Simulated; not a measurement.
**Single-point calculation, with input and output: BH3O**

System: BH3O.
Method: wB97X-V/def2-TZVP, RKS.

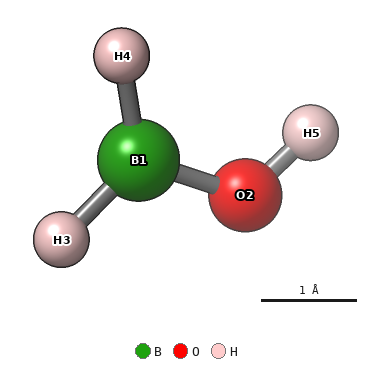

*The structure (ball-and-stick view, seen at a tilt; atoms are numbered from 1 in the order of the input).*

Bond lengths as drawn: B–H 1.17 to 1.18 Å, B–O 1.33 Å and H–O 0.96 Å.

### Input
```yaml
crystal:
  periodic: [false, false, false]
  atoms:
    - {symbol: B, position_ang: [-0.651880, 0.212800, 1.667280]}
    - {symbol: O, position_ang: [-1.770910, -0.401080, 1.308120]}
    - {symbol: H, position_ang: [0.226150, 0.166150, 0.892730]}
    - {symbol: H, position_ang: [-0.538720, 0.774610, 2.700270]}
    - {symbol: H, position_ang: [-2.510310, -0.377850, 1.917280]}
basis:
  gaussian:
    orbitals: def2-TZVP
hamiltonian:
  xc: {name: wB97X-V}
```

Machine: 1 thread of Intel Xeon @ 2.70GHz, 189 GiB of memory available, shared host.

Launch command:
```bash
dft run run.yaml --threads 1 --pin off --max-ram 2610MiB --events-out events.jsonl --progress --plain --runs-dir runs
```

### Log
```
Functional definition: wB97X-V
  name "wB97X-V"
  parameter omega = 0.3/bohr
  parameter cx = 0.167
  parameter cx1 = 0.603
  parameter cx2 = 1.194
  parameter css0 = 0.556
  parameter css1 = -0.257
  parameter cos0 = 1.219
  parameter cos1 = -1.850
  parameter b = 6.0
  parameter c = 0.01
  exchange = spin_sum(e_x_unif_sr(omega)*poly(b97_u_x, 1 - cx, cx1, cx2)) + cx*exact_x_sr(omega) + exact_x_lr(omega)
  correlation = spin_sum(e_c_pw_same_spin*poly(b97_u_same, css0, css1))
      + integral(e_c_pw_opposite_spin*poly(b97_u_opposite, cos0, cos1)) + vv10(b, c)
452 factors; their error is unknown
136 factors; integrals over basis functions are off by at most 2.0e-5 eV
mean field evaluation 1: about -2770.4101 eV, gradient 4.2e1 eV
mean field evaluation 2: about -2770.0199 eV, gradient 4.6e1 eV
mean field evaluation 4: about -2773.2078 eV, gradient 7.1e-1 eV
mean field evaluation 8: about -2773.2112 eV, gradient 2.2e-1 eV
mean field -2773.21129352 eV, -101.9136352868 hartree, gradient 2.2e-5 eV, S^2 0.000000; 0 other end points of the search recorded, 0 dependent functions left out
reference -2773.21129188 eV, -101.9136352266 hartree; 8, 8 occupied and 72, 72 virtual orbitals, 452 factors
Total energy: -2773.21129188 eV, -101.9136352266 hartree
```

### Summary

| quantity | value |
| --- | --- |
| outcome | converged |
| total energy | −101.913635 hartree |
| basis functions | 80 |
| SCF solution under orbital rotations | stable |
| wall time | 2.1 s |
| peak memory | 0.14 GiB |
